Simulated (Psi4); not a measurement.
# CsI (SMILES [I][Cs]): B2PLYP/def2-TZVP (density fitting, core potential, density fitting for correlation, sweep point 8)

What is the vertical electron affinity of CsI at B2PLYP/def2-TZVP (density fitting, core potential, density fitting for correlation, sweep point 8)? 

The results are computed with Psi4 1.11.

4 further runs of the same task are left out: 4 set aside as unsound or not needed.

### Step 1. The structure to begin with

The species is CsI (2 atoms), meant as a singlet with charge 0. SMILES: `[I][Cs]`. The bond length is the measured one.

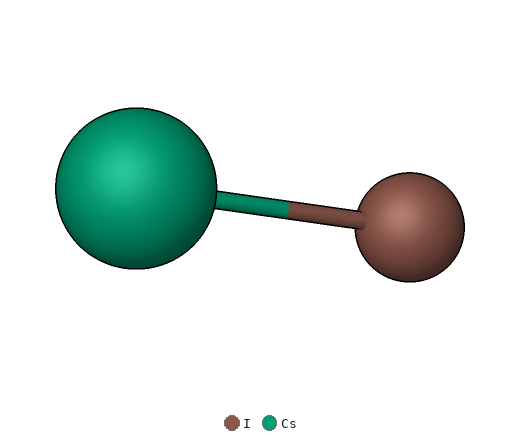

Viewed from a chosen angle; iodine brown, caesium teal.

### Step 2. A single-point energy at B2PLYP/def2-TZVP (density fitting, core potential, density fitting for correlation, sweep point 8)

calc.in

```
memory 1.6 GB

molecule {
  0 1
  I      0.00000000     0.00000000     0.00000000
  Cs     0.00000000     0.00000000     6.26480493
  units bohr
  symmetry c1
}

set puream true
set scf_type df
set num_frozen_docc 4
set dft_radial_points 250
set dft_spherical_points 1202

E, wfn = energy("b2plyp/def2-TZVP", return_wfn=True)
print_variables()
```

The run is started by

```bash
$ psi4 calc.in calc.out -n 1
```

calc.out, shortened:

```text
[...]
    !!!  WARNING: ECP capability is in beta. Please check occupations closely.  !!!
[...]
  Running in c1 symmetry.
[...]
  Nuclear repulsion =   35.914925127604889
[...]
  Multiplicity = 1
[...]
  Nalpha       = 17
  Nbeta        = 17
[...]
    Number of basis functions: 79
[...]
   @DF-RKS iter   1:  -317.22741509393353   -2.89227e+00   1.00494e-02 DIIS/ADIIS
[...]
   @DF-RKS iter   9:  -317.51493673744631   -1.72731e-08   1.55017e-07 DIIS
[...]
    Orbital Energies [Eh]
    ---------------------
    Doubly Occupied:
       1A     -7.101446     2A     -5.048261     3A     -5.047939
       4A     -5.047939     5A     -1.950328     6A     -1.950040
       7A     -1.950040     8A     -1.949638     9A     -1.949638
      10A     -1.178271    11A     -0.668297    12A     -0.609528
      13A     -0.609528    14A     -0.596974    15A     -0.233403
      16A     -0.226881    17A     -0.226881
[...]
  @DF-RKS Final Energy:  -317.51493673744631
   => Energetics <=
    Nuclear Repulsion Energy =             35.9149251276048886
    One-Electron Energy =                -625.5390423459127760
    Two-Electron Energy =                 284.3632697714989490
    DFT Exchange-Correlation Energy =     -12.2540892906373280
    Empirical Dispersion Energy =           0.0000000000000000
    VV10 Nonlocal Energy =                  0.0000000000000000
    Total Energy =                       -317.5149367374463054
[...]
 Multipole Moments:
 ------------------------------------------------------------------------------------
     Multipole            Electronic (a.u.)      Nuclear  (a.u.)        Total (a.u.)
 ------------------------------------------------------------------------------------
 L = 1.  Multiply by 2.5417464519 to convert [e a0] to [Debye]
 Dipole X            :          0.0000000            0.0000000            0.0000000
 Dipole Y            :         -0.0000000            0.0000000           -0.0000000
 Dipole Z            :         57.2320870          -52.5783704            4.6537166
 Magnitude           :                                                    4.6537166
[...]
```

Wall time 11 s (1 thread of Intel Xeon Platinum 8488C (Sapphire Rapids), shared host); peak memory 1.2 GiB.

### Step 3. The doublet anion, same level

input.in

```
memory 1600 MB

molecule molecule1 {
  -1 2
  I      0.00000000     0.00000000     0.00000000
  Cs     0.00000000     0.00000000     6.26480493
  units au
  symmetry c1
}

set {
  basis                def2-TZVP
  reference            uks
  puream               true
  scf_type             df
  num_frozen_docc      4
  dft_radial_points    250
  dft_spherical_points 1202
  maxiter              150
}

energy("b2plyp")
```

The run is started by

```bash
$ psi4 -n 1 input.in input.out
```

input.out, shortened:

```text
[...]
    !!!  WARNING: ECP capability is in beta. Please check occupations closely.  !!!
[...]
  Running in c1 symmetry.
[...]
  Nuclear repulsion =   35.914925127604889
[...]
  Multiplicity = 2
[...]
  Nalpha       = 18
  Nbeta        = 17
[...]
    Number of basis functions: 79
[...]
   @DF-UKS iter   1:  -317.20188688955216   -2.86674e+00   1.02549e-02 ADIIS/DIIS
[...]
   @DF-UKS iter  10:  -317.53089162353450   -6.71948e-08   7.05440e-07 DIIS
[...]
   @S^2 Observed:                7.500879402E-01
[...]
    Orbital Energies [Eh]
    ---------------------
    Alpha Occupied:
       1A     -7.002386     2A     -4.949007     3A     -4.949007
       4A     -4.948984     5A     -1.851076     6A     -1.850906
       7A     -1.850906     8A     -1.850852     9A     -1.850852
      10A     -1.040289    11A     -0.567273    12A     -0.471319
      13A     -0.471319    14A     -0.463018    15A     -0.133958
      16A     -0.129738    17A     -0.129738    18A      0.006299
    Alpha Virtual:
      19A      0.086935    20A      0.086935    21A      0.097422
      22A      0.109520    23A      0.109520    24A      0.126312
      25A      0.127339    26A      0.127339    27A      0.141924
[...]
  @DF-UKS Final Energy:  -317.53089162353450
   => Energetics <=
    Nuclear Repulsion Energy =             35.9149251276048886
    One-Electron Energy =                -629.2251553533610604
    Two-Electron Energy =                 288.0726881010699572
    DFT Exchange-Correlation Energy =     -12.2933494988482579
    Empirical Dispersion Energy =           0.0000000000000000
    VV10 Nonlocal Energy =                  0.0000000000000000
    Total Energy =                       -317.5308916235345009
[...]
 Multipole Moments:
 ------------------------------------------------------------------------------------
     Multipole            Electronic (a.u.)      Nuclear  (a.u.)        Total (a.u.)
 ------------------------------------------------------------------------------------
 L = 1.  Multiply by 2.5417464519 to convert [e a0] to [Debye]
 Dipole X            :          0.0000007            0.0000000            0.0000007
 Dipole Y            :          0.0000002            0.0000000            0.0000002
 Dipole Z            :         51.0682830          -52.5783704           -1.5100874
 Magnitude           :                                                    1.5100874
[...]
```

It took 17 s on 1 thread of Intel Xeon Platinum 8488C (Sapphire Rapids), shared host; peak memory 1.2 GiB.

### Step 4. Summary of results

Level: B2PLYP/def2-TZVP (density fitting, core potential, density fitting for correlation, sweep point 8), 4 core orbitals frozen.

| quantity | value |
| --- | --- |
| singlet CsI: total energy | -317.70295 Eh |
| singlet CsI: HOMO energy (SCF part's orbitals) | -6.17 eV |
| singlet CsI: LUMO energy (SCF part's orbitals) | -0.91 eV |
| singlet CsI: HOMO–LUMO gap (SCF part's orbitals) | 5.27 eV |
| doublet anion: total energy | -317.72100 Eh |
| doublet anion: HOMO energy (SCF part's orbitals) (highest over α and β) | 0.17 eV |
| doublet anion: LUMO energy (SCF part's orbitals) (lowest over α and β) | 2.12 eV |
| doublet anion: ⟨S²⟩ | 0.750 |
| vertical electron affinity (to the doublet anion) | 0.491 eV |

In words: At fixed nuclei the extra electron is bound by 0.49 eV (47.4 kJ/mol). The basis has no diffuse functions, so the error can be as large as this value. The HOMO (doublet anion) lies at positive energy, 0.17 eV; only total energies tell whether the electron is bound.
